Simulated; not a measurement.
# Cl2H2Sn: molecular dynamics, part 2 of 2

The plan is to follow the molecule's vibrations and see whether its bonds hold. The start is relaxed first. Runs: 250 steps of 0.5 fs at constant energy, with velocities drawn for 700 K; 250 steps of 0.5 fs under a Langevin thermostat at 1500 K. SMILES of the start: [Cl][SnH2][Cl].

RKS PBE/def2-SVP.

**7. Positions and forces**

Positions (Å) and forces (eV/Å):

```xyz
5
time_fs=15.5 T=167 dE=0.2067
Sn   -0.048   -0.004    0.009    0.385    0.274   -2.666
Cl   -0.038    0.009    2.243    0.112   -0.129    2.344
Cl    2.252    0.001   -0.830   -0.839    0.004    0.332
H    -0.790    1.539   -0.375    0.206   -0.372   -0.109
H    -0.788   -1.465   -0.588    0.135    0.223    0.098
5
time_fs=31.0 T=346 dE=0.1373
Sn   -0.041   -0.005    0.006    1.091    0.049   -1.462
Cl   -0.066    0.009    2.284    0.100   -0.132    1.410
Cl    2.253    0.002   -0.859   -0.854   -0.013    0.403
H    -0.727    1.478   -0.391   -0.190    0.493   -0.263
H    -0.761   -1.409   -0.598   -0.148   -0.397   -0.088
5
time_fs=47.0 T=536 dE=0.0636
Sn   -0.020   -0.002   -0.028   -0.254    0.148    0.415
Cl   -0.088    0.002    2.414    0.101   -0.015   -0.922
Cl    2.201    0.003   -0.863   -0.039   -0.041    0.159
H    -0.688    1.522   -0.578    0.080   -0.333    0.188
H    -0.756   -1.484   -0.584    0.112    0.240    0.160
5
time_fs=62.5 T=115 dE=0.2268
Sn   -0.001    0.002   -0.053   -1.102   -0.041    1.753
Cl   -0.103   -0.006    2.490    0.153    0.088   -1.648
Cl    2.149    0.000   -0.857    1.046   -0.040   -0.225
H    -0.673    1.468   -0.659   -0.078   -0.008    0.144
H    -0.722   -1.503   -0.466   -0.018    0.001   -0.024
5
time_fs=78.0 T=264 dE=0.1690
Sn   -0.001    0.005   -0.046   -0.754   -0.252    1.775
Cl   -0.107   -0.009    2.462    0.190    0.125   -1.377
Cl    2.158   -0.004   -0.863    0.788    0.014   -0.172
H    -0.741    1.427   -0.597   -0.137    0.303   -0.057
H    -0.701   -1.510   -0.378   -0.086   -0.190   -0.170
5
time_fs=94.0 T=562 dE=0.0535
Sn   -0.019    0.005   -0.007   -0.258   -0.122   -0.486
Cl   -0.099   -0.004    2.347    0.161    0.060    0.175
Cl    2.215   -0.008   -0.879   -0.363    0.078    0.244
H    -0.847    1.480   -0.505    0.315   -0.409    0.071
H    -0.702   -1.552   -0.440    0.146    0.393   -0.004
5
time_fs=109.5 T=113 dE=0.2278
Sn   -0.036    0.001    0.023    1.032   -0.074   -2.628
Cl   -0.081    0.004    2.252    0.095   -0.059    2.399
Cl    2.251   -0.007   -0.880   -0.851    0.079    0.465
H    -0.794    1.439   -0.448   -0.105    0.362   -0.186
H    -0.665   -1.456   -0.575   -0.171   -0.309   -0.051
5
time_fs=125.0 T=464 dE=0.0915
Sn   -0.039   -0.004    0.005    0.567    0.124   -1.764
Cl   -0.057    0.009    2.291    0.045   -0.097    1.180
Cl    2.235   -0.001   -0.852   -0.601    0.008    0.353
H    -0.722    1.504   -0.497    0.010   -0.088    0.033
H    -0.713   -1.446   -0.670   -0.021    0.052    0.198
```

On run 1: The temperature starts at 700 K and averages 289 K in the second half, where it ranges from 30 to 591 K. About half is expected from a start at a minimum: kinetic energy passes into potential energy until both shares match. The total energy strays from its start by at most 0.03 meV/atom, 0.1 % of the mean kinetic energy, so a step of 0.5 fs is short enough over this time. The bonding pattern survives the run.

**8. Run 2**

250 steps of 0.5 fs under a Langevin thermostat at 1500 K, starting from the last frame of an earlier run, with new velocities.

File input.yaml:

```yaml
crystal:
  periodic: [false, false, false]
  atoms:
    - { symbol: Sn, position_ang: [-0.039354, -0.003552, 0.005005] }
    - { symbol: Cl, position_ang: [-0.056495, 0.009506, 2.29139] }
    - { symbol: Cl, position_ang: [2.234569, -0.000853, -0.851527] }
    - { symbol: H, position_ang: [-0.722198, 1.503568, -0.497238] }
    - { symbol: H, position_ang: [-0.713219, -1.446547, -0.669969] }
basis:
  gaussian: { orbitals: def2-SVP }
hamiltonian:
  xc: pbe
md:
  timestep: 0.5
  n_steps: 250
  ensemble: nvt_langevin
  temperature: 1500.0
  initial_velocities: maxwell_boltzmann
  seed: 314494
  friction: 0.05
```

Launch:

```
dft run input.yaml --threads 1 --pin off --max-ram 2048MiB --backend cpu --events-out ev --progress --plain --runs-dir out
```

Log (excerpt; [...] marks lines left out):

```text
Warning: RAYON_NUM_THREADS=1 ignored (pool sized by the plan → 1); use --threads N
[...]
Functional definition: PBE
[...]
797 factors; their error is unknown
[...]
mean field -30892.65789633 eV, -1135.2842378947 hartree, gradient 5.1e-5 eV, S^2 0.000000; 0 other end points of the search recorded, 0 dependent functions left out
[...]
reference -30892.65793126 eV, -1135.2842391782 hartree; 29, 29 occupied and 43, 43 virtual orbitals, 797 factors
md step     0: t =     0.00 fs  T =  1200.0 K  F+E_penalty+E_count = -30892.65789633 eV  E_kin = 0.775560 eV  (23 SCF iters)
[...]
md step    30: t =    15.00 fs  T =  1792.7 K  F+E_penalty+E_count = -30892.15539303 eV  E_kin = 1.158652 eV  (23 SCF iters)
[...]
md step    60: t =    30.00 fs  T =  1900.1 K  F+E_penalty+E_count = -30892.40819208 eV  E_kin = 1.228024 eV  (23 SCF iters)
[...]
md step    90: t =    45.00 fs  T =   988.4 K  F+E_penalty+E_count = -30892.53354340 eV  E_kin = 0.638782 eV  (27 SCF iters)
[...]
md step   120: t =    60.00 fs  T =  1119.1 K  F+E_penalty+E_count = -30892.38819511 eV  E_kin = 0.723261 eV  (24 SCF iters)
md step   121: t =    60.50 fs  T =  1008.0 K  F+E_penalty+E_count = -30892.36395935 eV  E_kin = 0.651450 eV  (25 SCF iters)
md step   122: t =    61.00 fs  T =   883.4 K  F+E_penalty+E_count = -30892.33578646 eV  E_kin = 0.570964 eV  (25 SCF iters)
```

**9. The log goes on: dynamics from the last frame of an earlier run**

The log, continued (excerpt; [...] marks lines left out):

```text
md step   123: t =    61.50 fs  T =   868.5 K  F+E_penalty+E_count = -30892.30653279 eV  E_kin = 0.561314 eV  (25 SCF iters)
[...]
md step   155: t =    77.50 fs  T =  1584.9 K  F+E_penalty+E_count = -30892.48202358 eV  E_kin = 1.024343 eV  (24 SCF iters)
[...]
md step   187: t =    93.50 fs  T =   712.8 K  F+E_penalty+E_count = -30892.26388094 eV  E_kin = 0.460663 eV  (24 SCF iters)
[...]
md step   219: t =   109.50 fs  T =  1148.9 K  F+E_penalty+E_count = -30892.42271585 eV  E_kin = 0.742556 eV  (24 SCF iters)
[...]
md step   249: t =   124.50 fs  T =  1105.5 K  F+E_penalty+E_count = -30892.21447017 eV  E_kin = 0.714488 eV  (24 SCF iters)
[...]
md step   250: t =   125.00 fs  T =  1158.2 K  F+E_penalty+E_count = -30892.18246423 eV  E_kin = 0.748567 eV  (25 SCF iters)
Total energy: -30892.18249992 eV, -1135.2667673986 hartree
Atom 0 at     0.338625     0.184839     0.182279 Å, force     2.008992     1.539531    -0.316782 eV/Å
Atom 1 at     0.463335     0.325552     2.530872 Å, force     0.253579    -0.591628     0.308992 eV/Å
Atom 2 at     2.572883     0.205330    -1.059470 Å, force    -1.366449     0.046484     0.986913 eV/Å
Atom 3 at    -0.360036     1.725178     0.194873 Å, force    -0.150925     0.403390    -0.553661 eV/Å
Atom 4 at    -0.328414    -1.030150    -0.654724 Å, force    -0.745197    -1.397776    -0.425462 eV/Å
Dipole moment:    -0.577946    -0.116397    -0.123482 e Å
```

Wall time 7.3 min (1 thread of Arm Neoverse V2, shared host); peak memory 0.11 GiB.

**10. The trajectory**

The trajectory, every 18 steps (energies from step 0):

```csv
time (fs),T (K),potential energy change (meV/atom)
0.0,1200,0.0
9.0,1839,47.8
18.0,2307,37.2
27.0,1480,55.8
36.0,2278,7.8
45.0,988,24.9
54.0,1565,9.9
63.0,960,90.5
72.0,1075,41.7
81.0,2295,4.9
90.0,703,43.6
99.0,1205,62.0
108.0,954,39.5
117.0,954,73.3
125.0,1158,95.1
```

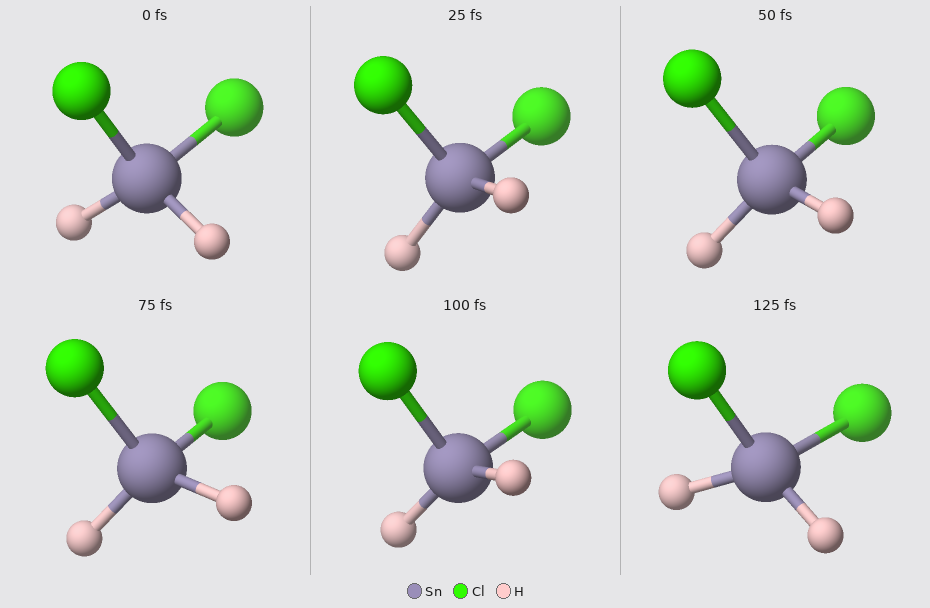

The system at six times, viewed from a free direction. Sticks join atoms within a bonding distance in each frame.

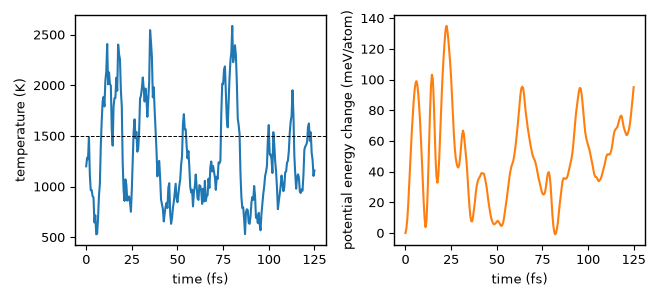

Traces against time; each panel has its own scale. The dashed line is the set temperature.

**11. Frames from the trajectory**

Extended XYZ, with forces in eV/Å:

```xyz
5
time_fs=15.5 T=1874 dE=0.4340
Sn   -0.034   -0.046    0.021    2.345   -0.572    1.523
Cl   -0.112    0.078    2.402    0.174    0.423   -0.106
Cl    2.167    0.071   -0.926   -0.323    0.040    0.296
H    -0.861    1.024   -0.736   -1.612    2.333   -1.329
H    -0.493   -1.566    0.030   -0.585   -2.224   -0.384
5
time_fs=31.0 T=2077 dE=0.3183
Sn    0.005   -0.059    0.064    1.904   -1.381    1.538
Cl    0.017    0.188    2.465    0.128    0.421   -0.488
Cl    2.189    0.152   -0.975   -0.548   -0.133    0.467
H    -0.797    0.962   -0.829   -1.397    1.782   -1.129
H    -0.490   -1.650    0.231   -0.086   -0.690   -0.388
5
time_fs=47.0 T=687 dE=0.0481
Sn    0.086   -0.031    0.049   -0.796    0.649    0.843
Cl    0.206    0.286    2.492    0.012   -0.019   -1.104
Cl    2.237    0.216   -0.885   -0.024    0.036    0.013
H    -1.095    1.134   -0.655    0.719   -0.393    0.354
H    -0.469   -1.640   -0.085    0.089   -0.273   -0.105
5
time_fs=62.5 T=1004 dE=0.4227
Sn    0.164    0.004    0.081   -1.165    0.046    2.181
Cl    0.320    0.312    2.501   -0.029   -0.217   -0.824
Cl    2.194    0.246   -0.812    2.455    0.905   -0.969
H    -1.022    1.078   -0.322   -0.611    0.747   -0.361
H     0.155   -1.538   -0.459   -0.650   -1.480   -0.027
5
time_fs=78.0 T=1817 dE=0.1941
Sn    0.282    0.018    0.100   -0.429   -2.659    1.723
Cl    0.409    0.296    2.503    0.028   -0.068   -0.629
Cl    2.319    0.288   -0.837    1.648    0.394   -0.679
H    -0.752    1.131   -0.400   -1.258    1.415   -0.668
H    -0.042   -1.727   -0.230    0.011    0.918    0.253
5
time_fs=94.0 T=641 dE=0.4183
Sn    0.331    0.059    0.142    1.054   -1.717    1.023
Cl    0.466    0.256    2.488    0.234    0.625    0.613
Cl    2.480    0.260   -0.885   -0.217   -0.124    0.118
H    -0.435    1.362   -0.434   -0.956    1.060   -0.668
H    -0.055   -1.580    0.600   -0.116    0.157   -1.086
5
time_fs=109.5 T=1149 dE=0.2352
Sn    0.314    0.125    0.160    1.379   -1.992   -0.912
Cl    0.395    0.306    2.504    0.092    0.196    0.054
Cl    2.551    0.236   -1.014   -1.198   -0.086    0.878
H    -0.412    1.378   -0.655   -0.566    0.705   -0.153
H    -0.236   -1.609   -0.097    0.293    1.176    0.133
5
time_fs=125.0 T=1158 dE=0.4754
Sn    0.339    0.185    0.182    2.009    1.540   -0.317
Cl    0.463    0.326    2.531    0.254   -0.592    0.309
Cl    2.573    0.205   -1.060   -1.366    0.046    0.987
H    -0.360    1.725    0.195   -0.151    0.403   -0.554
H    -0.328   -1.030   -0.655   -0.745   -1.398   -0.425
```

Reading of run 2. Against a set 1500 K the second half averages 1241 K with a spread of 448 K. No bond forms or breaks.

**12. Summary of results**

The summary covers parts 1 to 2.

```
                                 quantity                                    value
                  relaxation of the start                  3 moves, 0.065 eV lower
                            run 1: length                      250 steps of 0.5 fs
  run 1: temperature, first and last step                            700 and 464 K
          run 1: temperature, second half             mean 289 K, from 30 to 591 K
     run 1: potential energy, second half  +32 meV/atom from this run's first step
run 1: largest change of the total energy                            0.03 meV/atom
            run 1: bonds formed or broken                                        0
                            run 2: length                      250 steps of 0.5 fs
  run 2: temperature, first and last step                          1200 and 1158 K
          run 2: temperature, second half          mean 1241 K, from 531 to 2586 K
     run 2: potential energy, second half  +53 meV/atom from this run's first step
            run 2: bonds formed or broken                                        0
```

Mean temperatures of the second halves: 289 K, 1241 K. No bond formed or broke in any run. A run of 125 fs with 5 atoms shows the motion but fixes no equilibrium value. The nuclei move classically, without zero-point motion, which matters most for hydrogen.
